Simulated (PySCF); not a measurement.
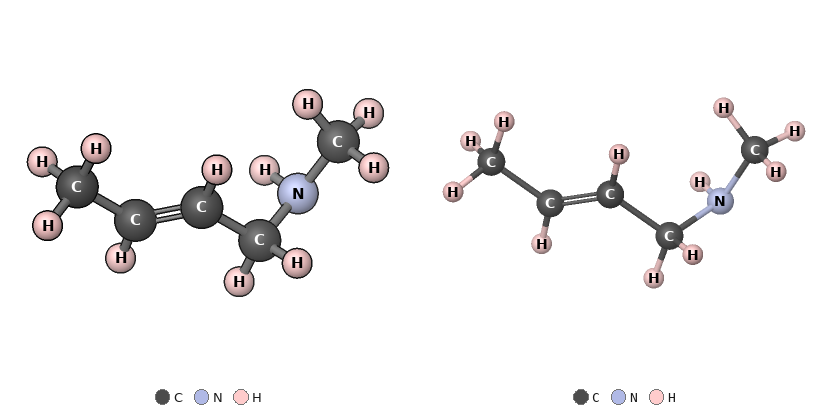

The same structure drawn twice, from different directions.

The computed structure is the end point of a GFN2-xTB optimisation. No frequency run is at hand to confirm it as a minimum.

What is the molecular formula?

Answer. C₅H₁₁N, 17 atoms: 5 carbon, 11 hydrogen and 1 nitrogen.

Does it have rings?

Answer. It has no ring.

Which point group does it belong to?

Answer. C1.

The parts below concern this one geometry. Atoms keep their numbers from picture to picture.

### Geometry

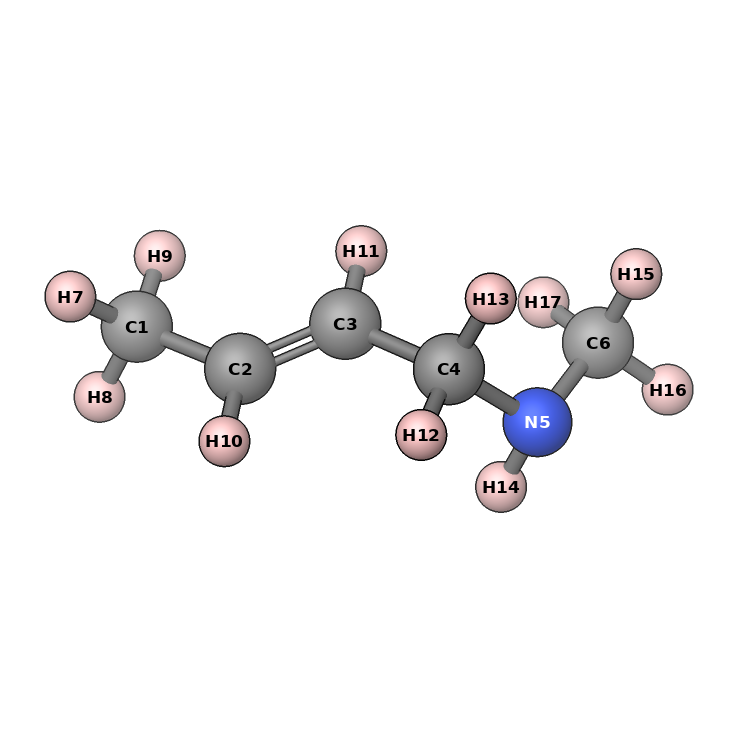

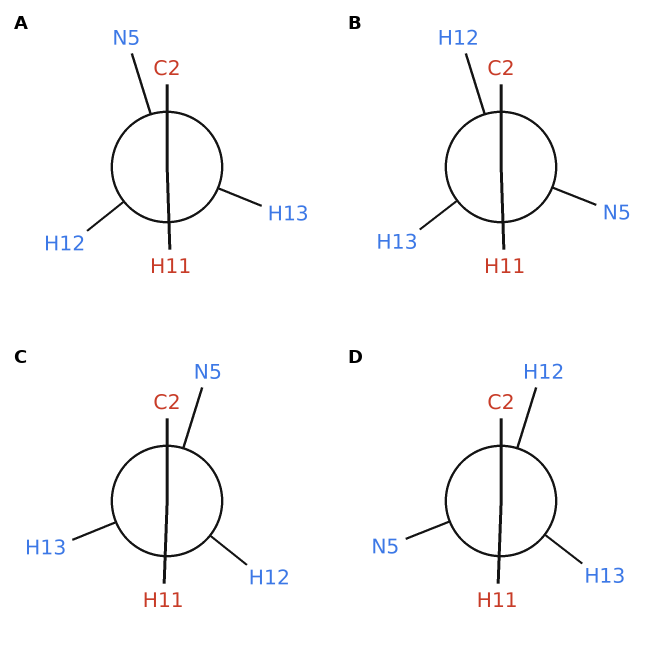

Depth is shown by fading: the farther an atom, the more it takes the colour of the background. Bonds that would overlap in a projection are set slightly apart. No frequency run is at hand to confirm it as a minimum.

Which Newman projection shows the view along C3–C4, with C3 in front?

Answer. B. The torsion angle C2–C3–C4–N5 is 112°, anticlinal.

### Electronic properties

No frequency run is at hand to confirm it as a minimum. Properties computed with PBE0/def2-SVPD, gas phase (PySCF 2.14.0). Excitations: vertical, linear response.

Predict the main results.

- dipole moment: 1.20 D
- HOMO energy (Kohn–Sham orbital): −6.23 eV
- LUMO energy (Kohn–Sham orbital): 0.41 eV
- HOMO–LUMO gap: 6.64 eV
- mean static polarisability: 73.1 bohr³
- lowest vertical singlet excitation: 5.45 eV
- its oscillator strength: 0.042
- brightest of the 6 lowest singlets: 7.08 eV
- its oscillator strength: 0.10

### NMR shielding

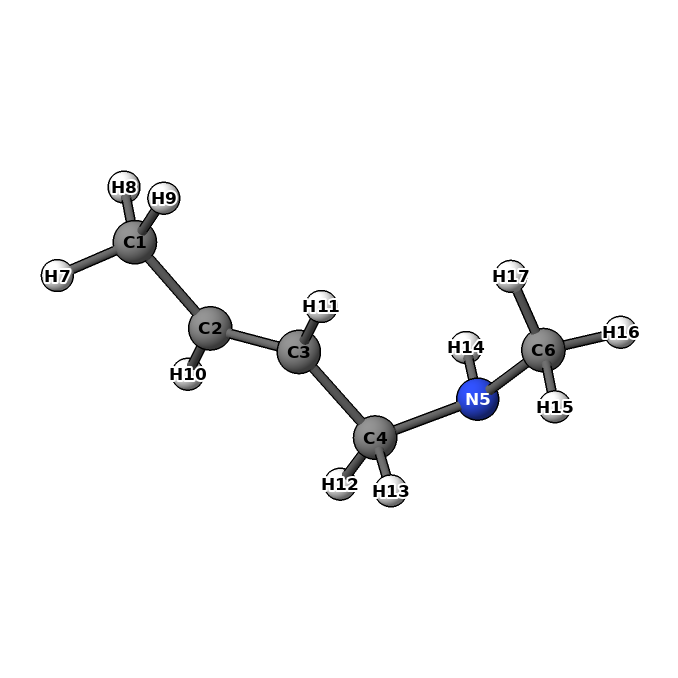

The questions are on isotropic NMR shieldings of the C atoms. No frequency run is at hand to confirm it as a minimum. Method: GIAO PBE0/pcSseg-1 NMR shielding, non-relativistic, gas phase (PySCF 2.14.0).

Which C atom is the most shielded (lowest chemical shift)?

Answer. C1 (164.8 ppm).

Which C atom is the least shielded (highest chemical shift)?

Answer. C3 (50.4 ppm).

How wide is the range of C shifts?

Answer. 114.4 ppm.

Give the isotropic NMR shieldings of the C atoms atom by atom.

```csv
atom,σ (ppm)
C1,164.8
C2,52.1
C3,50.4
C4,128.5
C6,149.6
```

### Bond orders

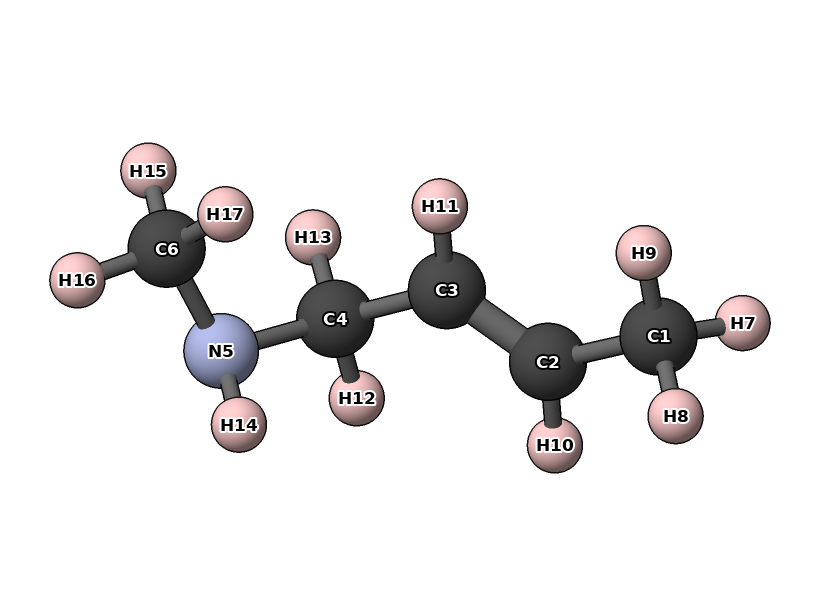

The thickness of each stick grows with its Mayer bond order. No frequency run is at hand to confirm it as a minimum. Method: PBE0/pcSseg-1 (PySCF 2.14.0).

Which bond between heavy atoms has the highest Mayer bond order?

Answer. C2–C3, 1.88, at a length of 1.323 Å.

List the Mayer bond orders of C1–C2, C2–C3, C3–C4, C4–N5, N5–C6 (bonds between heavy atoms, one of each equivalent set).

```
 bond  Mayer order  length (Å)
C1–C2         1.06       1.493
C2–C3         1.88       1.323
C3–C4         1.02       1.503
C4–N5         1.00       1.457
N5–C6         0.99       1.449
```

Wall-clock times with 17 atoms in the input: PBE0/pcSseg-1 NMR shielding, 20 s; TDDFT PBE0/def2-SVPD, 43 s. They ran on one thread of Arm Neoverse V1. The times give a sense of scale, and aren't a controlled comparison. The hosts were shared with other jobs.
